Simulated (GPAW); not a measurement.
## Ballistic transport through a Fe chain with a Ni atom bridging one bond, from relaxation to T(E)

How well does a Fe chain with a Ni atom bridging one bond conduct once its atoms have relaxed, and how much do cheaper levels lose?

Main program and level: GPAW 26.7.0; GPAW LCAO, PAW setups; relaxation of the junction within the symmetry of its start, lead ends held, in the first sound run; inputs show where later runs differ.

## (1) The structure

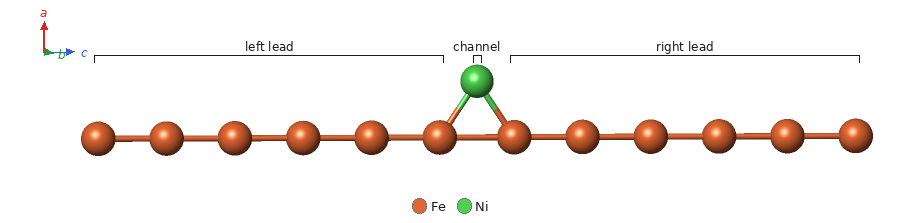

The starting structure, seen from the side, with the c axis across the page (iron orange, nickel green).

The cell holds 13 atoms: 12 Fe and 1 Ni. Its edges and angles: a = 9.000 Å, b = 9.000 Å, c = 27.320 Å, α = 90.0°, β = 90.0°, γ = 90.0°. Regions: left lead, 6 atoms (6 Fe); channel, 1 atom (1 Ni); right lead, 6 atoms (6 Fe). Vacuum lies along a and b. The structure is stacked along c, and the current runs across the ab planes.

## (2) Relaxation

Transmission follows bond lengths closely, so the atoms between the held lead ends are relaxed first, within whatever symmetry the start has.

Input file run.py:

```python
import json
from ase import Atoms
from ase.constraints import FixAtoms
from ase.optimize import BFGS
from gpaw import GPAW, FermiDirac

device = Atoms(
    ['Fe', 'Fe', 'Fe', 'Fe', 'Fe', 'Fe', 'Ni', 'Fe', 'Fe', 'Fe', 'Fe', 'Fe', 'Fe'],
    positions=[
        [4.50000, 4.50000, 1.13000],
        [4.50000, 4.50000, 3.39000],
        [4.50000, 4.50000, 5.65000],
        [4.50000, 4.50000, 7.91000],
        [4.50000, 4.50000, 10.17000],
        [4.50000, 4.50000, 12.43000],
        [6.32741, 4.50000, 13.66000],
        [4.50000, 4.50000, 14.89000],
        [4.50000, 4.50000, 17.15000],
        [4.50000, 4.50000, 19.41000],
        [4.50000, 4.50000, 21.67000],
        [4.50000, 4.50000, 23.93000],
        [4.50000, 4.50000, 26.19000]],
    cell=[[9.0, 0.0, 0.0], [0.0, 9.0, 0.0], [0.0, 0.0, 27.32]],
    pbc=True,
    magmoms=[3.0, 3.0, 3.0, 3.0, 3.0, 3.0, 1.0, 3.0, 3.0, 3.0, 3.0, 3.0, 3.0])

device.set_constraint(FixAtoms([0, 1, 2, 3, 4, 8, 9, 10, 11, 12]))
device.calc = GPAW(mode='lcao', basis='dzp', xc='PBE', h=0.18,
                   kpts={'size': (1, 1, 3), 'gamma': True},
                   symmetry={'tolerance': 1e-3, 'extra_ids': [1, 1, 1, 1, 1, 0, 0, 0, 1, 1, 1, 1, 1]},
                   occupations=FermiDirac(0.1), maxiter=250,
                   mixer=dict(beta=0.05, nmaxold=8, weight=100.0),
                   convergence=dict(density=0.0001), txt='relax.txt')
path = []
opt = BFGS(device, maxstep=0.15)
opt.attach(lambda: path.append((device.get_potential_energy(), device.positions.tolist(), device.get_forces().tolist())))
relaxed = bool(opt.run(fmax=0.05, steps=50))
json.dump(dict(relaxed=relaxed, path=path, positions=device.positions.tolist(), moments=device.get_magnetic_moments().tolist(),
               forces=device.get_forces(apply_constraint=False).tolist()), open('result.json', 'w'))
```

Command:

```bash
OMP_NUM_THREADS=1 OPENBLAS_NUM_THREADS=1 python run.py
```

The log of the run:

```text
Step          Energy          fmax
BFGS:    0      -62.786611        0.397425
BFGS:    1      -62.790886        0.318306
BFGS:    2      -62.798801        0.171374
BFGS:    3      -62.800060        0.154601
BFGS:    4      -62.802166        0.075994
BFGS:    5      -62.802406        0.053071
BFGS:    6      -62.802562        0.081854
BFGS:    7      -62.802932        0.188688
BFGS:    8      -62.803495        0.181236
BFGS:    9      -62.813618        0.215643
BFGS:   10      -62.847431        0.173528
BFGS:   11      -62.885140        0.208418
BFGS:   12      -62.921280        0.300876
BFGS:   13      -62.954991        0.386589
BFGS:   14      -62.983497        0.415599
BFGS:   15      -63.004128        0.393641
BFGS:   16      -63.011528        0.328696
BFGS:   17      -63.011539        0.295098
BFGS:   18      -63.011988        0.288561
BFGS:   19      -63.012512        0.300882
BFGS:   20      -63.012990        0.290873
BFGS:   21      -63.018699        0.216458
BFGS:   22      -63.027118        0.200352
BFGS:   23      -63.032746        0.153413
BFGS:   24      -63.035424        0.057756
BFGS:   25      -63.036014        0.019482
```

Wall time 69 min (1 thread of Arm Neoverse N1, shared host); peak memory 1.5 GiB.

Relaxation path (22 of 26):

| step | energy less that of the first step (eV) | largest force (eV/Å) |
| --- | --- | --- |
| 1 | 0.0000 | 0.3974 |
| 2 | -0.0038 | 0.3183 |
| 3 | -0.0104 | 0.1714 |
| 5 | -0.0129 | 0.0760 |
| 6 | -0.0129 | 0.0531 |
| 7 | -0.0130 | 0.0819 |
| 8 | -0.0130 | 0.1887 |
| 9 | -0.0135 | 0.1812 |
| 11 | -0.0497 | 0.1735 |
| 12 | -0.0862 | 0.2084 |
| 13 | -0.1222 | 0.3009 |
| 14 | -0.1559 | 0.3866 |
| 15 | -0.1843 | 0.4156 |
| 16 | -0.2043 | 0.3936 |
| 18 | -0.2117 | 0.2951 |
| 19 | -0.2119 | 0.2886 |
| 20 | -0.2120 | 0.3009 |
| 21 | -0.2123 | 0.2909 |
| 22 | -0.2168 | 0.2165 |
| 24 | -0.2272 | 0.1534 |
| 25 | -0.2288 | 0.0578 |
| 26 | -0.2296 | 0.0195 |

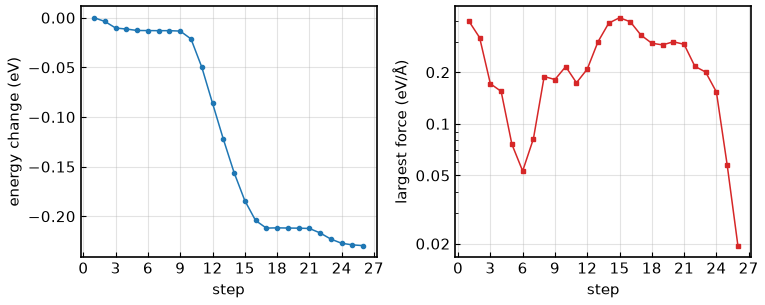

Energy and largest force along the relaxation.

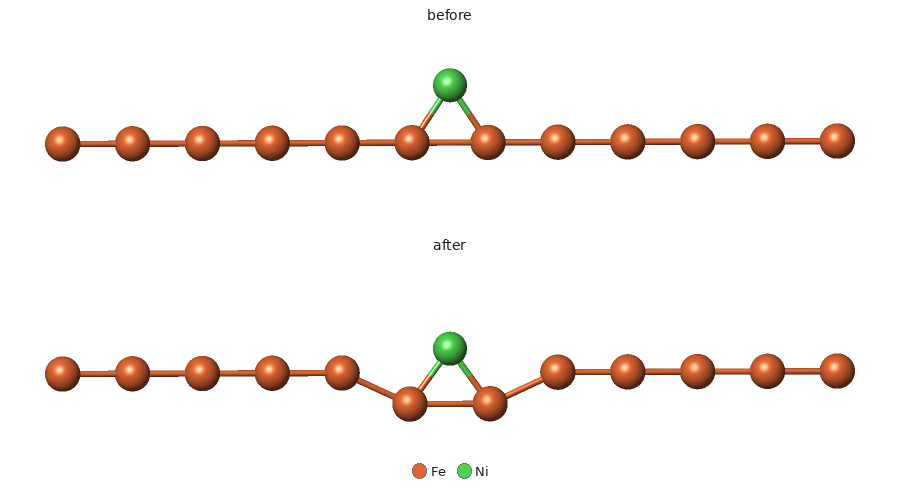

Before and after, at one scale.

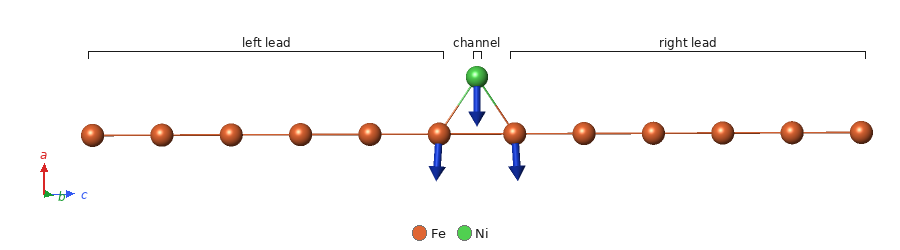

Displacements in the relaxation, exaggerated; the longest in the cell stands for 1.07 Å.

The atoms that moved most (Å):

| atom | dx | dy | dz | length |
| --- | --- | --- | --- | --- |
| Ni7 | -1.067 | 0.000 | 0.000 | 1.067 |
| Fe6 | -1.000 | 0.000 | -0.066 | 1.003 |
| Fe8 | -1.000 | 0.000 | 0.066 | 1.003 |

Numbers from this step:

| Item | Value |
| --- | --- |
| sum of the site moments | 38.26 μB |

Site moment by atom:

| atom | site moment (μB) |
| --- | --- |
| Fe1 | 3.09 |
| Fe2 | 3.10 |
| Fe3 | 3.10 |
| Fe4 | 3.08 |
| Fe5 | 3.07 |
| Fe6 | 3.07 |
| Ni7 | 1.24 |
| Fe8 | 3.07 |
| Fe9 | 3.07 |
| Fe10 | 3.08 |
| Fe11 | 3.10 |
| Fe12 | 3.10 |
| Fe13 | 3.09 |

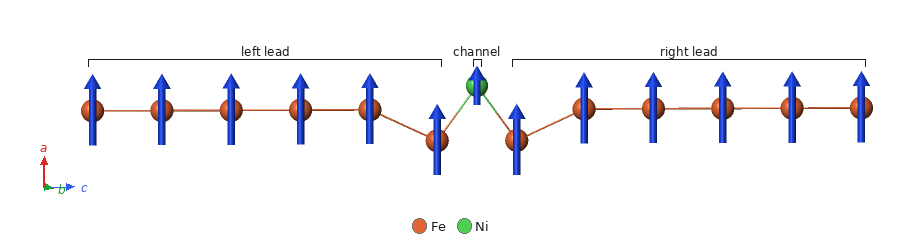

Site moment as arrows, the longest 3.10 μB. Up and down stand for the sign. Arrows give size and sign along the axis of quantisation, drawn up and down the page. Each arrow also spans its atom, so small moments look longer than they are.

The relaxation lowered the energy of the cell by 0.230 eV (energies extrapolated to zero smearing; the optimiser's log prints free energies). The largest force left on a free atom is 0.019 eV/Å.

## (3) Double-zeta polarised basis

The script solves lead and junction separately, takes H and S in the orbital basis, and joins semi-infinite leads through their self-energies; the dzp basis is the working standard.

This step: GPAW LCAO, PAW setups; Landauer transmission from Green's functions with principal layers (ASE), zero bias (GPAW 26.7.0).

Input file run.py:

```python
import json
import numpy as np
from ase import Atoms
from ase.transport.calculators import TransportCalculator
from gpaw import GPAW, FermiDirac
from gpaw.lcao.tools import get_lcao_hamiltonian
from scipy.linalg import eigh

# The junction with lead layers at both ends, along the third cell vector
device = Atoms(
    ['Fe', 'Fe', 'Fe', 'Fe', 'Fe', 'Fe', 'Ni', 'Fe', 'Fe', 'Fe', 'Fe', 'Fe', 'Fe'],
    positions=[
        [4.50000, 4.50000, 1.13000],
        [4.50000, 4.50000, 3.39000],
        [4.50000, 4.50000, 5.65000],
        [4.50000, 4.50000, 7.91000],
        [4.50000, 4.50000, 10.17000],
        [3.49961, 4.50000, 12.36371],
        [5.25998, 4.50000, 13.66000],
        [3.49961, 4.50000, 14.95629],
        [4.50000, 4.50000, 17.15000],
        [4.50000, 4.50000, 19.41000],
        [4.50000, 4.50000, 21.67000],
        [4.50000, 4.50000, 23.93000],
        [4.50000, 4.50000, 26.19000]],
    cell=[[9.0, 0.0, 0.0], [0.0, 9.0, 0.0], [0.0, 0.0, 27.32]],
    pbc=True,
    magmoms=[3.0, 3.0, 3.0, 3.0, 3.0, 3.0, 1.0, 3.0, 3.0, 3.0, 3.0, 3.0, 3.0])

# One principal layer of the lead: the first 3 atoms of the device
lead = Atoms(
    ['Fe', 'Fe', 'Fe'],
    positions=[
        [4.50000, 4.50000, 1.13000],
        [4.50000, 4.50000, 3.39000],
        [4.50000, 4.50000, 5.65000]],
    cell=[[9.0, 0.0, 0.0], [0.0, 9.0, 0.0], [0.0, 0.0, 6.78]],
    pbc=True,
    magmoms=[3.0, 3.0, 3.0])

settings = dict(mode='lcao', basis='dzp', xc='PBE', h=0.18,
                occupations=FermiDirac(0.1), maxiter=250,
                mixer=dict(beta=0.05, nmaxold=8, weight=100.0),
                convergence=dict(density=0.0001))
energies = np.arange(-2, 2 + 1e-9, 0.025)
eta = 0.0001
n1, n2 = 1, 1
# k and -k transmit alike, so half of the mesh across the current serves
mesh = [(i, j) for i in range(n1) for j in range(n2) if (i, j) <= (-i % n1, -j % n2)]
weights = np.array([1 if (i, j) == (-i % n1, -j % n2) else 2 for i, j in mesh]) / (n1 * n2)

# [... helper functions left out ...]
fermi_lead = ground_state(lead, (1, 1, 17), 'lead.txt')
fermi_device = ground_state(device, (1, 1, 3), 'device.txt')
# [... loop over the mesh left out, but for ...]
        # Shift the lead onto the potential of the device's first layer
        shift = ((H[:, 0, 0] - H0[:, 0, 0]) / S0[0, 0]).real.mean()
# [...]
kT = 8.617333e-5 * 300
bias = [0.1, 0.2, 0.5, 1.0, 1.5, 2.0]
# [... integrals and printing left out ...]
```

The log of the run:

```text
basis functions: device 207, principal layer 45
Fermi level: lead -1.7343 eV, device -1.7660 eV; lead shifted by 0.0065 eV
largest coupling past the next layer 5.77e-05 eV, largest misfit of the first layer 0.126 eV
  E-E_F (eV)   T up        T down      [channel counts left out]
    -2.000    1.8762e+00  9.4206e-01
    -1.975    1.8121e+00  9.9233e-01
    -1.950    1.7548e+00  9.9013e-01
    -1.925    1.7175e+00  9.7469e-01
    -1.900    1.7599e+00  9.7335e-01
    -1.875    1.9866e+00  9.8574e-01
    -1.850    9.3061e-01  9.9659e-01
    -1.825    9.1530e-01  9.8792e-01
    -1.800    9.0646e-01  9.4639e-01
    -1.775    9.3206e-01  8.6659e-01
    -1.750    9.9381e-01  7.5107e-01
    -1.725    1.0697e+00  6.0872e-01
    -1.700    1.1425e+00  4.5303e-01
    -1.675    1.2044e+00  3.0038e-01
    -1.650    1.2499e+00  1.6776e-01
    -1.625    1.2526e+00  6.9461e-02
[...]
1.825    7.9010e-01  1.0445e+00
     1.850    7.7542e-01  1.0157e+00
     1.875    7.5859e-01  9.7659e-01
     1.900    7.3914e-01  9.2151e-01
     1.925    7.1647e-01  9.5175e-01
     1.950    6.8986e-01  9.8138e-01
     1.975    6.5834e-01  9.9371e-01
     2.000    6.2074e-01  9.9836e-01
conductance at 300 K: 1.5995 G0 a cell; thermopower 1.093 uV/K
current from the zero-bias T(E) at 0.1 V: 12.311 uA
current from the zero-bias T(E) at 0.2 V: 24.164 uA
current from the zero-bias T(E) at 0.5 V: 59.64 uA
current from the zero-bias T(E) at 1.0 V: 123.68 uA
current from the zero-bias T(E) at 1.5 V: 179.5 uA
current from the zero-bias T(E) at 2.0 V: 230.38 uA
```

Wall time 15 min (1 thread); peak memory 1.6 GiB.

Numbers from this step:

```
conductance                                    : 1.600 G₀
largest coupling past the next principal layer : 5.77e-5 eV
largest misfit of the first principal layer    : 0.1261 eV
shift that aligns the lead                     : 0.006521 eV
basis functions of the junction                : 207
basis functions of a principal layer           : 45
transmission at the Fermi level, spin up       : 0.9405
transmission at the Fermi level, spin down     : 2.033
```

Each spin. Transmission, zone mean against energy, zero at the Fermi level:

| energy (eV) | T, spin up | T, spin down |
| --- | --- | --- |
| -2.000 | 1.88 | 0.942 |
| -1.875 | 1.99 | 0.986 |
| -1.800 | 0.906 | 0.946 |
| -1.625 | 1.25 | 0.0695 |
| -1.600 | 1.02 | 0.0136 |
| -1.400 | 1.17 | 0.419 |
| -1.350 | 1.18 | 0.528 |
| -1.200 | 0.730 | 0.723 |
| -1.000 | 0.831 | 1.14 |
| -0.800 | 0.943 | 0.906 |
| -0.600 | 0.977 | 1.40 |
| -0.400 | 0.991 | 2.03 |
| -0.300 | 0.992 | 2.27 |
| -0.200 | 0.987 | 2.41 |
| 0.000 | 0.940 | 2.03 |
| 0.175 | 0.974 | 1.57 |
| 0.200 | 0.974 | 1.87 |
| 0.375 | 0.969 | 2.99 |
| 0.400 | 0.968 | 2.88 |
| 0.600 | 0.959 | 2.61 |
| 0.800 | 0.948 | 1.55 |
| 1.000 | 0.936 | 2.37 |
| 1.100 | 0.928 | 2.58 |
| 1.200 | 0.920 | 2.19 |
| 1.400 | 0.900 | 1.44 |
| 1.600 | 0.867 | 1.10 |
| 1.800 | 0.803 | 1.07 |
| 2.000 | 0.621 | 0.998 |

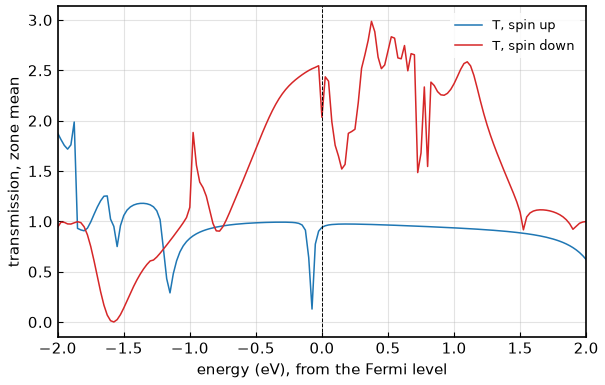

Transmission, zone mean against energy.

Not self-consistent under bias; the bias window is split evenly. The current through one cell, from the zero-bias transmission by bias:

| bias (V) | current through one cell, from the zero-bias transmission (μA) |
| --- | --- |
| 0.100 | 12.3 |
| 0.200 | 24.2 |
| 0.500 | 59.6 |
| 1.000 | 124 |
| 1.500 | 179 |
| 2.000 | 230 |

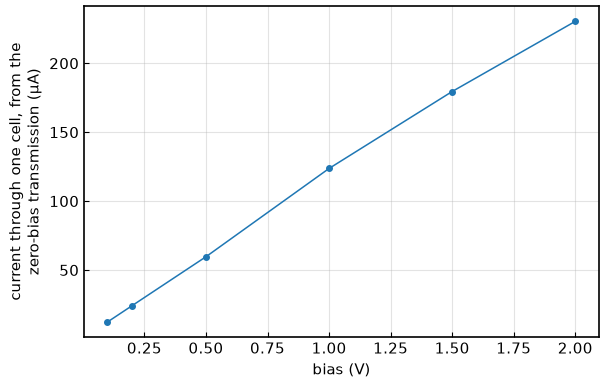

Current through one cell, from the zero-bias transmission, plotted against bias.

The transmission of the three most open eigenchannels by energy, zero at the Fermi level:

| energy (eV) | channel 1 up | channel 2 up | channel 3 up | channel 1 down | channel 2 down | channel 3 down |
| --- | --- | --- | --- | --- | --- | --- |
| -2.000 | 0.938 | 0.544 | 0.374 | 0.942 | 0 | 0 |
| -1.500 | 0.761 | 0.187 | 0.0795 | 0.139 | 0 | 0 |
| -1.000 | 0.831 | 1.3e-12 | 0 | 0.925 | 0.177 | 0.0376 |
| -0.500 | 0.985 | 0 | 0 | 0.704 | 0.503 | 0.452 |
| 0.000 | 0.940 | 0 | 0 | 0.822 | 0.768 | 0.419 |
| 0.500 | 0.964 | 0 | 0 | 0.819 | 0.610 | 0.509 |
| 1.000 | 0.936 | 0 | 0 | 0.882 | 0.660 | 0.498 |
| 1.500 | 0.886 | 0 | 0 | 0.699 | 0.215 | 0.0945 |
| 2.000 | 0.621 | 0 | 0 | 0.998 | 8.4e-11 | 7.8e-11 |

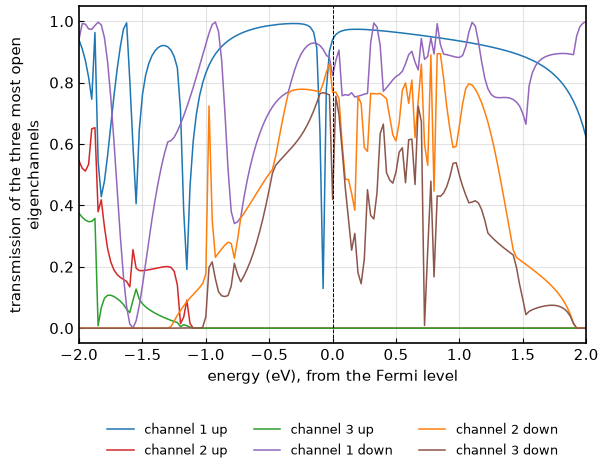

Transmission of the three most open eigenchannels against energy.

Couplings past the next layer reach 5.8e-5 eV, small enough to drop; the matrix elements of the cell's first layer differ from the bulk lead's by up to 0.13 eV. That layer keeps its own values in the calculation, and only beyond it is the lead taken as perfect. The Fermi levels of lead and junction count from different zeros of potential, one for each periodic cell; with both set to zero, the small remaining shift is what aligns them. By hand: G = 1.600 × 77.48 μS = 124 μS, a resistance of 8.07 kΩ; at 0.1 V a linear junction would pass 12.4 μA, and the integral over the bias window gives 12.3 μA.

(Part 1 of 3 ends here.)

[Logs are printed without paths, hosts, clocks, repeated set-up lines and the standing remarks that a program may print on its own settings, such as how far it seeks lower states.]

[Hosts, paths, dates, database ids (printed as entryN), source tags and the programs' standing remarks are cut or masked in the printed files.]
